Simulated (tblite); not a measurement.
**Run report: C$_{7}$H$_{15}$NSi, geometry relaxation (part 1 of 2)**

C$_{7}$H$_{15}$NSi, computed with GFN2-xTB geometry optimisation, gas phase (tblite 0.8.0).

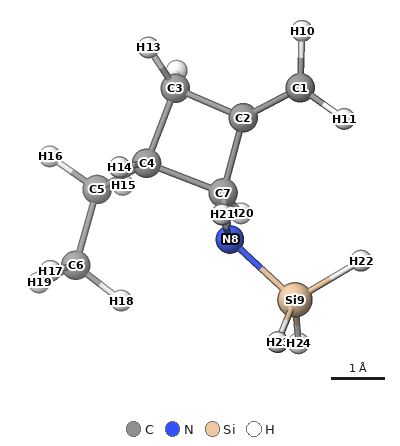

The input geometry (ball-and-stick view, seen at a tilt; atoms are numbered from 1 in the order of the input).

Summary

```csv
quantity,value
outcome,converged
total energy,−742.3715 eV
hardware,"1 CPU thread, shared host"
wall time,1.1 s
peak memory,0.18 GiB
```

Input
```
{"job": {"kind": "relax", "xc": "GFN2-xTB", "basis": "xTB"}, "charge": 0, "multiplicity": 1}
C      1.418800     2.541900     0.454900
C      0.423700     1.661100     0.260100
C     -1.049300     1.698100     0.564900
C     -0.971300     0.160300     0.475500
C     -2.157000    -0.511500    -0.210000
C     -1.948800    -2.010600    -0.340900
C      0.360800     0.268900    -0.334200
N      1.325500    -0.651600     0.269300
Si     2.747400    -1.186600    -0.494300
H      1.197200     3.506800     0.912300
H      2.423400     2.316800     0.151300
H     -1.675400     2.175200    -0.209500
H     -1.369900     2.085900     1.550000
H     -0.848200    -0.277700     1.490800
H     -2.309400    -0.072400    -1.213000
H     -3.073800    -0.322600     0.368700
H     -1.788900    -2.462700     0.648400
H     -1.070100    -2.243300    -0.955000
H     -2.816900    -2.477700    -0.795600
H      0.242800     0.213200    -1.412600
H      1.532800    -0.427200     1.237300
H      3.662700    -0.025800    -0.582200
H      3.340800    -2.232800     0.365900
H      2.391500    -1.705900    -1.840100
```

The first line tells a small driver script what to run in tblite; the rest is the geometry in Å.

Command:
```bash
OMP_NUM_THREADS=1 python <driver script> task.json out
```

What the program printed
```
step      E/eV     max force
  0    -741.91887    2.825
  1    -742.09283    1.930
  2    -742.18270    1.256
  3    -742.22763    0.736
  4    -742.25012    0.388
  5    -742.26228    0.358
  6    -742.28456    0.508
  7    -742.30030    0.418
  8    -742.31575    0.242
  9    -742.32501    0.195
 10    -742.33112    0.166
 11    -742.33525    0.163
 12    -742.33872    0.115
 13    -742.34131    0.104
 14    -742.34345    0.130
 15    -742.34572    0.127
 16    -742.34812    0.119
 17    -742.34996    0.098
 18    -742.35103    0.090
 19    -742.35181    0.067
 20    -742.35279    0.082
 21    -742.35409    0.103
 22    -742.35551    0.104
 23    -742.35671    0.082
 24    -742.35765    0.070
 25    -742.35857    0.091
 26    -742.35969    0.092
 27    -742.36096    0.093
 28    -742.36214    0.083
 29    -742.36310    0.074
 30    -742.36396    0.065
 31    -742.36484    0.076
 32    -742.36563    0.058
 33    -742.36619    0.050
 34    -742.36656    0.038
 35    -742.36689    0.041
 36    -742.36721    0.041
 37    -742.36748    0.040
 38    -742.36767    0.028
 39    -742.36782    0.028
 40    -742.36796    0.026
 41    -742.36811    0.027
 42    -742.36823    0.026
 43    -742.36835    0.024
 44    -742.36849    0.028
 45    -742.36866    0.034
 46    -742.36884    0.028
 47    -742.36899    0.021
 48    -742.36912    0.025
 49    -742.36930    0.039
 50    -742.36957    0.053
 51    -742.36989    0.050
 52    -742.37015    0.033
 53    -742.37030    0.020
 54    -742.37039    0.019
 55    -742.37047    0.021
 56    -742.37055    0.018
 57    -742.37064    0.024
 58    -742.37075    0.026
 59    -742.37089    0.033
 60    -742.37103    0.032
 61    -742.37116    0.027
 62    -742.37125    0.025
 63    -742.37131    0.016
 64    -742.37135    0.013
 65    -742.37139    0.015
 66    -742.37144    0.018
 67    -742.37147    0.013
 68    -742.37150    0.008
```

Trajectory as extended XYZ (Å, eV, eV/Å), 20 of the 69 frames kept, from step=0 to step=68
```
24
Properties=species:S:1:pos:R:3:forces:R:3 step=0 energy=-741.91887
C     1.4188    2.5419    0.4549   -1.4090  -0.6810  -0.0870
C     0.4237    1.6611    0.2601    1.0280   1.9530  -0.8820
C    -1.0493    1.6981    0.5649    0.0240  -0.0630   0.7000
C    -0.9713    0.1603    0.4755   -1.3980  -0.1370  -0.4910
C    -2.1570   -0.5115   -0.2100   -0.1550   0.0460  -0.2000
C    -1.9488   -2.0106   -0.3409    0.2940  -0.3680   0.1470
C     0.3608    0.2689   -0.3342   -0.0210  -0.3540   2.8030
N     1.3255   -0.6516    0.2693   -0.1260   0.0710  -0.5630
Si    2.7474   -1.1866   -0.4943    0.6920  -0.2060  -0.6410
H     1.1972    3.5068    0.9123    0.2750  -0.4220  -0.0950
H     2.4234    2.3168    0.1513    0.0830   0.0680   0.0790
H    -1.6754    2.1752   -0.2095    0.4030  -0.2990   0.2240
H    -1.3699    2.0859    1.5500    0.2750   0.0050  -0.4500
H    -0.8482   -0.2777    1.4908    0.2340   0.1770  -0.7400
H    -2.3094   -0.0724   -1.2130    0.1030  -0.1120   0.3430
H    -3.0738   -0.3226    0.3687    0.2050   0.0030  -0.0720
H    -1.7889   -2.4627    0.6484   -0.0730   0.1440  -0.3100
H    -1.0701   -2.2433   -0.9550   -0.2170   0.1540   0.1770
H    -2.8169   -2.4777   -0.7956   -0.0490  -0.0540  -0.0270
H     0.2428    0.2132   -1.4126    0.2860  -0.2180   0.2030
H     1.5328   -0.4272    1.2373   -0.5750   0.1670  -0.1290
H     3.6627   -0.0258   -0.5822    0.1800  -0.2630  -0.2070
H     3.3408   -2.2328    0.3659   -0.1610   0.2140  -0.1590
H     2.3915   -1.7059   -1.8401    0.1010   0.1750   0.3770
24
Properties=species:S:1:pos:R:3:forces:R:3 step=4 energy=-742.25012
C     1.4019    2.5406    0.4478   -0.0880   0.0490  -0.0720
C     0.4122    1.7058    0.2142    0.0470  -0.1370   0.1100
C    -1.0467    1.6973    0.5781   -0.0360   0.0560   0.0440
C    -1.0181    0.1682    0.4688    0.1080  -0.0580  -0.0600
C    -2.1720   -0.5227   -0.2202    0.0070   0.1270   0.0000
C    -1.9489   -2.0207   -0.3415    0.0020  -0.0290   0.0070
C     0.3485    0.2603   -0.2534    0.1200   0.0430   0.1790
N     1.3372   -0.6524    0.2544   -0.0620   0.1440   0.0500
Si    2.7753   -1.1844   -0.5198   -0.0440   0.1550   0.0500
H     1.2143    3.4943    0.9107    0.0680   0.0780   0.0120
H     2.4162    2.3229    0.1613    0.0130  -0.0300   0.0230
H    -1.6516    2.1575   -0.1952   -0.1500   0.0790  -0.1460
H    -1.3513    2.0969    1.5413    0.1320   0.1570   0.0770
H    -0.8436   -0.2721    1.4489   -0.0890  -0.1110   0.1370
H    -2.3069   -0.0773   -1.2066   -0.0580  -0.0400  -0.0990
H    -3.0709   -0.3243    0.3649   -0.1520  -0.0450  -0.0160
H    -1.7915   -2.4595    0.6410   -0.0220  -0.0160   0.0040
H    -1.0741   -2.2349   -0.9493    0.0160   0.0340  -0.0060
H    -2.8175   -2.4843   -0.7968   -0.0410  -0.1160  -0.0480
H     0.2683    0.1963   -1.3382    0.0580  -0.1950  -0.0260
H     1.4940   -0.4273    1.2272   -0.1130  -0.1440   0.1400
H     3.6870   -0.0428   -0.6031    0.3200  -0.0370  -0.2160
H     3.3300   -2.2194    0.3552   -0.0350   0.0370  -0.0390
H     2.3965   -1.6981   -1.8275   -0.0020   0.0010  -0.1040
24
Properties=species:S:1:pos:R:3:forces:R:3 step=7 energy=-742.30030
C     1.3921    2.5497    0.4337    0.1540   0.1020   0.1130
C     0.4080    1.7049    0.2196   -0.0350   0.1530   0.0720
C    -1.0534    1.7060    0.5799    0.0300  -0.0180   0.0020
C    -1.0194    0.1677    0.4720   -0.2080   0.0110   0.1420
C    -2.1804   -0.5180   -0.2246   -0.0330  -0.0780  -0.0330
C    -1.9552   -2.0236   -0.3444    0.0110   0.0270   0.0000
C     0.3543    0.2629   -0.2276   -0.0620  -0.0490  -0.0470
N     1.3449   -0.6368    0.2656    0.1330  -0.0360   0.1920
Si    2.7777   -1.1566   -0.5233    0.0690   0.0110  -0.1050
H     1.2306    3.5043    0.9110   -0.0370  -0.0030  -0.0950
H     2.4120    2.3205    0.1697   -0.0340  -0.0440  -0.0240
H    -1.6623    2.1602   -0.2054   -0.0080  -0.0100   0.1270
H    -1.3228    2.1273    1.5504    0.0150   0.0150  -0.1350
H    -0.8601   -0.2869    1.4521   -0.1180   0.0020   0.0830
H    -2.3159   -0.0850   -1.2213   -0.0180  -0.0310   0.0760
H    -3.0914   -0.3318    0.3581    0.0750   0.0060  -0.1130
H    -1.7960   -2.4617    0.6407   -0.0370   0.0230  -0.0630
H    -1.0722   -2.2267   -0.9486   -0.0620   0.0070   0.0270
H    -2.8198   -2.5038   -0.8031    0.0980   0.0290   0.0190
H     0.2893    0.1588   -1.3006   -0.0440  -0.0350  -0.4140
H     1.4612   -0.4545    1.2497    0.0430  -0.1690   0.2460
H     3.7495   -0.0579   -0.6488    0.0920  -0.0960  -0.1420
H     3.3191   -2.2068    0.3441   -0.0310   0.0630  -0.0280
H     2.3985   -1.6926   -1.8370    0.0070   0.1200   0.1010
24
Properties=species:S:1:pos:R:3:forces:R:3 step=11 energy=-742.33525
C     1.3943    2.5566    0.4375   -0.0390  -0.0810   0.0020
C     0.4053    1.7130    0.2225    0.0260  -0.0850  -0.0830
C    -1.0540    1.7091    0.5819    0.0200  -0.0140   0.0030
C    -1.0340    0.1687    0.4841    0.0990  -0.0230  -0.0600
C    -2.1874   -0.5216   -0.2289    0.0360   0.0480   0.0140
C    -1.9574   -2.0227   -0.3465    0.0310  -0.0100   0.0060
C     0.3530    0.2573   -0.2188    0.0500  -0.0070   0.0500
N     1.3641   -0.6235    0.2942   -0.0160   0.0440  -0.0400
Si    2.7869   -1.1317   -0.5293   -0.0340   0.0150   0.0910
H     1.2364    3.5190    0.8987   -0.0280  -0.0140  -0.0660
H     2.4090    2.3119    0.1707    0.0030  -0.0110  -0.0100
H    -1.6715    2.1612   -0.1938   -0.0270   0.0140   0.0120
H    -1.3054    2.1526    1.5428   -0.0670  -0.0210   0.0350
H    -0.8926   -0.2935    1.4658   -0.0660   0.0730   0.0050
H    -2.3232   -0.0928   -1.2239    0.0380   0.0310  -0.0190
H    -3.1020   -0.3358    0.3392   -0.0420   0.0160   0.0080
H    -1.8038   -2.4612    0.6359    0.0040  -0.0100   0.0410
H    -1.0747   -2.2210   -0.9467    0.0530  -0.0190  -0.0170
H    -2.8106   -2.5136   -0.8077   -0.0200   0.0290  -0.0360
H     0.2982    0.1315   -1.3065   -0.0230   0.0510   0.1530
H     1.4447   -0.5015    1.2957    0.0250  -0.0760  -0.0540
H     3.8065   -0.0842   -0.7048   -0.0040  -0.0250  -0.0670
H     3.3090   -2.1890    0.3326    0.0470  -0.0120   0.0330
H     2.3974   -1.6690   -1.8330   -0.0650   0.0880   0.0000
24
Properties=species:S:1:pos:R:3:forces:R:3 step=14 energy=-742.34345
C     1.3938    2.5490    0.4401    0.0260   0.0350  -0.0750
C     0.4056    1.7092    0.2135   -0.0220   0.0200   0.1270
C    -1.0516    1.7079    0.5820   -0.0490   0.0310  -0.0180
C    -1.0317    0.1680    0.4836   -0.0460   0.0160   0.0520
C    -2.1856   -0.5200   -0.2296    0.0070   0.0040  -0.0270
C    -1.9540   -2.0228   -0.3467    0.0050   0.0100  -0.0070
C     0.3559    0.2538   -0.2107    0.0010   0.0190   0.0580
N     1.3707   -0.6175    0.2996    0.0020  -0.0600   0.0000
Si    2.7888   -1.1254   -0.5227    0.0320  -0.0360  -0.0340
H     1.2325    3.5197    0.8843   -0.0220  -0.0530  -0.0490
H     2.4084    2.3073    0.1693    0.0070  -0.0170   0.0130
H    -1.6758    2.1619   -0.1853   -0.0380   0.0200  -0.0670
H    -1.3103    2.1539    1.5418    0.0180  -0.0620   0.0180
H    -0.9108   -0.2841    1.4703    0.0140   0.0070   0.0540
H    -2.3189   -0.0906   -1.2248    0.0420   0.0180  -0.0290
H    -3.1062   -0.3341    0.3329    0.0390   0.0040  -0.0010
H    -1.8058   -2.4616    0.6381    0.0040   0.0060  -0.0180
H    -1.0697   -2.2222   -0.9470    0.0130  -0.0050   0.0300
H    -2.8080   -2.5099   -0.8128    0.0090   0.0250  -0.0120
H     0.2966    0.1320   -1.2937   -0.0020  -0.0220  -0.0120
H     1.4447   -0.5260    1.3035   -0.0150  -0.0110  -0.0130
H     3.8195   -0.0963   -0.7295    0.0010   0.0190  -0.0170
H     3.3129   -2.1848    0.3342    0.0450  -0.0160   0.0390
H     2.3874   -1.6476   -1.8286   -0.0720   0.0480  -0.0100
24
Properties=species:S:1:pos:R:3:forces:R:3 step=18 energy=-742.35103
C     1.3949    2.5462    0.4278   -0.0250   0.0200   0.0000
C     0.4030    1.7060    0.2258    0.0090  -0.0160  -0.0310
C    -1.0590    1.7110    0.5793    0.0110  -0.0220   0.0170
C    -1.0360    0.1701    0.4923    0.0040  -0.0120   0.0100
C    -2.1805   -0.5173   -0.2343    0.0150  -0.0050   0.0090
C    -1.9494   -2.0202   -0.3488    0.0000   0.0090  -0.0110
C     0.3572    0.2511   -0.1938   -0.0210  -0.0420  -0.0040
N     1.3763   -0.6242    0.3046   -0.0210  -0.0350   0.0210
Si    2.7961   -1.1265   -0.5213   -0.0280   0.0010  -0.0160
H     1.2246    3.5168    0.8605    0.0270   0.0850  -0.0130
H     2.4108    2.2978    0.1696   -0.0100  -0.0190   0.0010
H    -1.6857    2.1663   -0.1889    0.0450  -0.0130   0.0140
H    -1.3142    2.1434    1.5453   -0.0200   0.0190   0.0020
H    -0.9269   -0.2722    1.4857    0.0070  -0.0020   0.0080
H    -2.3041   -0.0849   -1.2307    0.0400  -0.0070   0.0150
H    -3.1025   -0.3313    0.3251    0.0030   0.0000  -0.0310
H    -1.8074   -2.4601    0.6364   -0.0160   0.0140  -0.0140
H    -1.0610   -2.2245   -0.9412    0.0100   0.0100   0.0100
H    -2.8031   -2.5012   -0.8211    0.0140  -0.0070  -0.0130
H     0.2944    0.1301   -1.2783    0.0040  -0.0030   0.0200
H     1.4427   -0.5532    1.3097    0.0000   0.0030   0.0280
H     3.8308   -0.1046   -0.7564   -0.0190   0.0080   0.0320
H     3.3269   -2.1824    0.3423    0.0130   0.0320  -0.0350
H     2.3604   -1.6166   -1.8277   -0.0410  -0.0180  -0.0200
24
Properties=species:S:1:pos:R:3:forces:R:3 step=21 energy=-742.35409
C     1.3923    2.5502    0.4225    0.0010  -0.0040   0.0190
C     0.4030    1.7034    0.2283    0.0170  -0.0010   0.0180
C    -1.0599    1.7086    0.5814    0.0420   0.0030   0.0170
C    -1.0380    0.1690    0.4985    0.0610  -0.0270  -0.0140
C    -2.1759   -0.5175   -0.2350   -0.0040   0.0260   0.0010
C    -1.9474   -2.0178   -0.3516    0.0160  -0.0310   0.0070
C     0.3545    0.2439   -0.1872    0.0750   0.0490   0.0500
N     1.3735   -0.6354    0.3100   -0.0360   0.0210   0.0120
Si    2.7935   -1.1283   -0.5253   -0.0750   0.0370   0.0120
H     1.2263    3.5288    0.8481    0.0260  -0.0480  -0.0650
H     2.4090    2.2915    0.1700   -0.0550   0.0300   0.0040
H    -1.6808    2.1654   -0.1891    0.0050  -0.0110  -0.0040
H    -1.3193    2.1410    1.5465   -0.0030   0.0290  -0.0040
H    -0.9292   -0.2688    1.4937   -0.0090  -0.0220   0.0080
H    -2.2901   -0.0834   -1.2304    0.0250   0.0160  -0.0260
H    -3.0996   -0.3299    0.3170   -0.0640   0.0040  -0.0020
H    -1.8109   -2.4570    0.6330   -0.0120  -0.0190   0.0400
H    -1.0558   -2.2236   -0.9367    0.0330   0.0060  -0.0210
H    -2.7985   -2.4985   -0.8267   -0.0080  -0.0140  -0.0360
H     0.2936    0.1288   -1.2723   -0.0080  -0.0270   0.0200
H     1.4428   -0.5601    1.3157    0.0070  -0.0080  -0.0190
H     3.8279   -0.1045   -0.7570   -0.0330   0.0070   0.0170
H     3.3354   -2.1764    0.3391    0.0100   0.0020  -0.0390
H     2.3420   -1.6096   -1.8309   -0.0140  -0.0180   0.0030
24
Properties=species:S:1:pos:R:3:forces:R:3 step=25 energy=-742.35857
C     1.3897    2.5538    0.4162    0.0330  -0.0230  -0.0020
C     0.4047    1.7007    0.2386   -0.0030   0.0020   0.0220
C    -1.0571    1.7063    0.5871   -0.0310   0.0070   0.0030
C    -1.0356    0.1656    0.5096   -0.0520   0.0230   0.0200
C    -2.1699   -0.5154   -0.2372    0.0020  -0.0150  -0.0070
C    -1.9420   -2.0182   -0.3549   -0.0030   0.0160   0.0060
C     0.3590    0.2407   -0.1685   -0.0570  -0.0170  -0.0060
N     1.3674   -0.6481    0.3233    0.0320   0.0280   0.0140
Si    2.7799   -1.1238   -0.5305    0.0250  -0.0160   0.0010
H     1.2322    3.5418    0.8146   -0.0260   0.0180   0.0010
H     2.4017    2.2861    0.1696    0.0820   0.0110  -0.0380
H    -1.6731    2.1606   -0.1891   -0.0090  -0.0160  -0.0060
H    -1.3248    2.1444    1.5472    0.0160   0.0220   0.0060
H    -0.9381   -0.2688    1.5080   -0.0050  -0.0270  -0.0180
H    -2.2628   -0.0782   -1.2348   -0.0020  -0.0040   0.0090
H    -3.1050   -0.3270    0.3000    0.0250   0.0020  -0.0340
H    -1.8196   -2.4565    0.6335   -0.0080  -0.0200  -0.0200
H    -1.0423   -2.2208   -0.9315   -0.0120  -0.0020   0.0250
H    -2.7891   -2.4964   -0.8431    0.0380   0.0050  -0.0060
H     0.2928    0.1197   -1.2533    0.0100   0.0130   0.0190
H     1.4425   -0.5786    1.3278    0.0120  -0.0060   0.0320
H     3.8194   -0.1050   -0.7614   -0.0560   0.0340  -0.0070
H     3.3497   -2.1653    0.3237   -0.0170  -0.0280  -0.0390
H     2.3087   -1.5977   -1.8332    0.0070  -0.0080   0.0250
24
Properties=species:S:1:pos:R:3:forces:R:3 step=29 energy=-742.36310
C     1.3972    2.5520    0.4098   -0.0200   0.0200  -0.0420
C     0.4077    1.6979    0.2556    0.0150  -0.0160  -0.0530
C    -1.0582    1.7069    0.5956    0.0300   0.0060   0.0090
C    -1.0420    0.1657    0.5248    0.0300  -0.0140  -0.0050
C    -2.1633   -0.5144   -0.2414    0.0040   0.0150   0.0020
C    -1.9353   -2.0167   -0.3562    0.0040   0.0000  -0.0170
C     0.3554    0.2366   -0.1455    0.0350  -0.0200   0.0220
N     1.3667   -0.6521    0.3417   -0.0020  -0.0210   0.0250
Si    2.7666   -1.1222   -0.5337    0.0030   0.0040   0.0160
H     1.2326    3.5526    0.7765    0.0140  -0.0230   0.0290
H     2.4118    2.2873    0.1581   -0.0380   0.0040  -0.0010
H    -1.6679    2.1509   -0.1915   -0.0030   0.0160   0.0170
H    -1.3276    2.1555    1.5497   -0.0130   0.0130   0.0130
H    -0.9490   -0.2780    1.5187   -0.0350   0.0110   0.0200
H    -2.2337   -0.0733   -1.2388   -0.0100  -0.0240  -0.0130
H    -3.1083   -0.3230    0.2738   -0.0150  -0.0020   0.0050
H    -1.8317   -2.4633    0.6307   -0.0080   0.0100  -0.0170
H    -1.0283   -2.2188   -0.9196    0.0370  -0.0030   0.0260
H    -2.7702   -2.4932   -0.8643   -0.0160  -0.0020  -0.0100
H     0.2930    0.1146   -1.2301    0.0010   0.0260   0.0030
H     1.4476   -0.5966    1.3465   -0.0060   0.0180   0.0190
H     3.7885   -0.0910   -0.7648   -0.0040   0.0660  -0.0340
H     3.3605   -2.1662    0.2949   -0.0060  -0.0690   0.0070
H     2.2761   -1.5913   -1.8285    0.0020  -0.0170  -0.0200
24
Properties=species:S:1:pos:R:3:forces:R:3 step=32 energy=-742.36563
C     1.3985    2.5535    0.3998   -0.0170   0.0060  -0.0130
C     0.4110    1.6948    0.2567   -0.0190   0.0310   0.0440
C    -1.0554    1.7078    0.6007    0.0050  -0.0110  -0.0130
C    -1.0427    0.1648    0.5323    0.0030   0.0070   0.0040
C    -2.1596   -0.5128   -0.2434   -0.0050  -0.0100  -0.0110
C    -1.9318   -2.0153   -0.3595    0.0080  -0.0160   0.0000
C     0.3564    0.2310   -0.1326    0.0360   0.0420  -0.0110
N     1.3676   -0.6571    0.3549    0.0020  -0.0330   0.0020
Si    2.7623   -1.1219   -0.5330    0.0180  -0.0060  -0.0070
H     1.2340    3.5554    0.7639    0.0070  -0.0310   0.0090
H     2.4139    2.2891    0.1507   -0.0420   0.0040  -0.0090
H    -1.6654    2.1481   -0.1896    0.0130   0.0130   0.0330
H    -1.3297    2.1633    1.5525    0.0330  -0.0300  -0.0370
H    -0.9599   -0.2814    1.5260   -0.0240   0.0240   0.0210
H    -2.2215   -0.0750   -1.2424   -0.0020   0.0040  -0.0190
H    -3.1106   -0.3214    0.2609    0.0000  -0.0010   0.0160
H    -1.8393   -2.4655    0.6260   -0.0150   0.0080   0.0240
H    -1.0162   -2.2183   -0.9087    0.0210   0.0070   0.0000
H    -2.7618   -2.4917   -0.8762    0.0030   0.0120  -0.0220
H     0.2939    0.1166   -1.2176    0.0070  -0.0350  -0.0130
H     1.4495   -0.6016    1.3598    0.0000   0.0150   0.0050
H     3.7696   -0.0724   -0.7714   -0.0360  -0.0110  -0.0140
H     3.3635   -2.1785    0.2800   -0.0190   0.0010  -0.0210
H     2.2618   -1.5918   -1.8278    0.0220   0.0090   0.0310
```

Hardware: one thread of Arm Neoverse N1. The machine was shared with other jobs.
